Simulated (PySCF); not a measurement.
**Two runs on C$_{2}$H$_{8}$N$_{2}$Si**

System: C$_{2}$H$_{8}$N$_{2}$Si, SMILES C=C[SiH](N)N.
Method of run A: GIAO PBE0/STO-3G NMR shielding, non-relativistic, gas phase (PySCF 2.14.0).

The geometry comes from this level: PBE0-D3(BJ)/def2-SVP. Text and figures count atoms from 1; the logs count them from 0 in places.

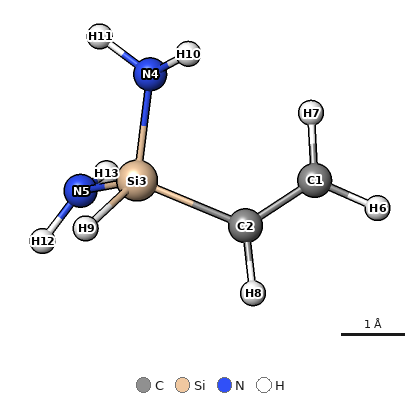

**Figure 1.** The input geometry (ball-and-stick view, seen at a tilt; atoms are numbered from 1 in the order of the input). Bond lengths as drawn: C–C 1.34 Å, C–H 1.10 Å, C–Si 1.88 Å, H–N 1.01 Å, H–Si 1.50 Å and N–Si 1.73 Å.

### The input, run A
```
{"job": {"kind": "nmr", "xc": "PBE0", "basis": "STO-3G", "pop": true}, "charge": 0, "multiplicity": 1}
C      1.717036     0.252090     1.174670
C      1.338735    -0.274624     0.003196
Si    -0.451869    -0.428352    -0.533965
N     -1.375656    -0.349180     0.926679
N     -1.067744     0.811046    -1.571872
H      2.769886     0.356401     1.462371
H      0.976080     0.607911     1.900114
H      2.127164    -0.606790    -0.686889
H     -0.571747    -1.669936    -1.369857
H     -1.104491    -0.907928     1.727731
H     -2.384663    -0.279613     0.853564
H     -1.020532     0.683595    -2.575608
H     -0.947596     1.786024    -1.319967
```

The first line tells a small driver script what to run in PySCF; the rest is the geometry in Å.

Launched with:
```bash
OMP_NUM_THREADS=1 python <driver script> task.json out
```

Hardware: 1 CPU thread, shared host.

### Output (run A)
```
coarse grid: 10880 points
cycle   1  E = -473.8371950341  dE =  4.130e-01  |g| = 5.965e-01  |ddm| = 4.416e+00
cycle   2  E = -473.8647472794  dE = -2.755e-02  |g| = 5.289e-01  |ddm| = 1.514e+00
cycle   3  E = -473.9502912139  dE = -8.554e-02  |g| = 6.138e-02  |ddm| = 7.741e-01
cycle   4  E = -473.9511626889  dE = -8.715e-04  |g| = 3.276e-02  |ddm| = 1.049e-01
cycle   5  E = -473.9514822734  dE = -3.196e-04  |g| = 5.155e-03  |ddm| = 4.366e-02
cycle   6  E = -473.9514911894  dE = -8.916e-06  |g| = 6.064e-04  |ddm| = 8.491e-03
final grid: 99304 points
cycle   7  E = -473.9267848124  dE = -9.196e-06  |g| = 4.035e-03  |ddm| = 1.424e-02
cycle   8  E = -473.9267866579  dE = -1.845e-06  |g| = 3.281e-03  |ddm| = 1.013e-02
cycle   9  E = -473.9267899883  dE = -3.330e-06  |g| = 2.162e-04  |ddm| = 4.654e-03
cycle  10  E = -473.9267900019  dE = -1.355e-08  |g| = 9.911e-05  |ddm| = 4.121e-04
cycle  11  E = -473.9267900046  dE = -2.743e-09  |g| = 2.581e-05  |ddm| = 1.374e-04
cycle  12  E = -473.9267900048  dE = -2.142e-10  |g| = 3.250e-06  |ddm| = 3.728e-05
converged SCF energy = -473.9267900048

GIAO shielding tensors (ppm)
atom      isotropic    diamagn.    paramagn.     s11        s22        s33       span
  0 C      119.865     253.843    -133.979     19.092    128.880    211.622    192.530
  1 C      119.906     254.724    -134.817     21.429    110.209    228.081    206.652
  2 Si     540.555     868.043    -327.488    496.531    533.619    591.514     94.983
  3 N      332.494     313.570      18.924    291.841    303.806    401.836    109.996
  4 N      329.643     312.263      17.380    294.473    305.454    389.003     94.530
  5 H       26.845      29.788      -2.943     23.898     25.931     30.706      6.808
  6 H       26.720      32.718      -5.998     23.356     24.940     31.865      8.508
  7 H       26.842      31.137      -4.295     25.482     26.479     28.565      3.084
  8 H       30.130      31.772      -1.643     26.387     26.969     37.033     10.646
  9 H       34.019      32.007       2.012     24.346     31.020     46.691     22.346
 10 H       33.942      30.980       2.962     23.878     30.954     46.993     23.115
 11 H       33.995      30.796       3.199     24.642     30.118     47.224     22.582
 12 H       34.021      31.303       2.719     24.474     31.121     46.469     21.995
```

The input of run B differs as follows (lines with − go, lines with + come):
```diff
-"basis": "STO-3G"
+"basis": "6-31G"
```

How does run B compare with run A?

The total energy of run B is 3552.9 kcal/mol lower, which measures the change of settings and not a stability. The HOMO goes from −3.45 to −6.77 eV. The LUMO goes from 3.59 to 0.08 eV. The dipole moment goes from 0.49 to 0.35 D. Of all shieldings, the largest change is that of Si3, by −85.0 ppm. The SCF takes 13 iterations against 12. The basis functions go from 37 to 65.

### Output (run B)
```
coarse grid: 10880 points
cycle   1  E = -479.5615197087  dE =  4.186e-01  |g| = 5.835e-01  |ddm| = 3.223e+00
cycle   2  E = -479.5136173495  dE =  4.790e-02  |g| = 7.422e-01  |ddm| = 1.238e+00
cycle   3  E = -479.6408497523  dE = -1.272e-01  |g| = 5.908e-02  |ddm| = 7.402e-01
cycle   4  E = -479.6417052360  dE = -8.555e-04  |g| = 1.967e-02  |ddm| = 8.478e-02
cycle   5  E = -479.6418154679  dE = -1.102e-04  |g| = 2.031e-03  |ddm| = 2.306e-02
cycle   6  E = -479.6418161813  dE = -7.134e-07  |g| = 1.736e-03  |ddm| = 4.571e-03
final grid: 99304 points
cycle   7  E = -479.5886163486  dE = -9.649e-06  |g| = 9.184e-03  |ddm| = 1.641e-02
cycle   8  E = -479.5885995989  dE =  1.675e-05  |g| = 1.254e-02  |ddm| = 1.925e-02
cycle   9  E = -479.5886363182  dE = -3.672e-05  |g| = 1.347e-03  |ddm| = 1.147e-02
cycle  10  E = -479.5886368198  dE = -5.015e-07  |g| = 2.051e-04  |ddm| = 1.441e-03
cycle  11  E = -479.5886368291  dE = -9.330e-09  |g| = 1.015e-04  |ddm| = 2.702e-04
cycle  12  E = -479.5886368317  dE = -2.622e-09  |g| = 1.331e-05  |ddm| = 1.058e-04
cycle  13  E = -479.5886368318  dE = -6.889e-11  |g| = 2.327e-06  |ddm| = 3.075e-05
converged SCF energy = -479.5886368318

GIAO shielding tensors (ppm)
atom      isotropic    diamagn.    paramagn.     s11        s22        s33       span
  0 C       67.427     256.151    -188.723    -48.985     67.900    183.367    232.352
  1 C       64.825     260.155    -195.330    -44.638     58.524    180.588    225.226
  2 Si     455.507     880.089    -424.582    428.087    447.817    490.616     62.529
  3 N      260.552     323.436     -62.884    219.287    264.680    297.689     78.402
  4 N      254.578     325.156     -70.579    225.274    261.049    277.410     52.136
  5 H       26.065      29.249      -3.184     23.310     25.874     29.012      5.702
  6 H       25.667      31.856      -6.189     22.362     24.189     30.451      8.089
  7 H       26.255      30.700      -4.445     25.226     25.963     27.574      2.348
  8 H       27.478      29.901      -2.423     23.859     24.546     34.030     10.170
  9 H       33.386      31.865       1.520     25.148     29.333     45.677     20.529
 10 H       33.176      31.022       2.154     25.092     29.086     45.351     20.259
 11 H       32.821      31.005       1.816     25.292     28.088     45.084     19.792
 12 H       32.963      31.338       1.625     25.136     29.071     44.681     19.545
```

### The two runs side by side

```csv
quantity,run A,run B
outcome,converged,converged
total energy (hartree),−473.926790,−479.588637
HOMO (eV),−3.45,−6.77
LUMO (eV),3.59,0.08
dipole moment (D),0.49,0.35
shielding of C1 (ppm),119.9,67.4
shielding of C2 (ppm),119.9,64.8
shielding of Si3 (ppm),540.6,455.5
shielding of N4 (ppm),332.5,260.6
shielding of N5 (ppm),329.6,254.6
shielding of H9 (ppm),30.1,27.5
shielding of H12 (ppm),34.0,32.8
SCF iterations,12,13
basis functions,37,65
wall time (shared host),5.3 s,10 s
```

Hardware used for the timed runs behind this: one thread of Arm Neoverse N1. The machines were shared with other jobs.
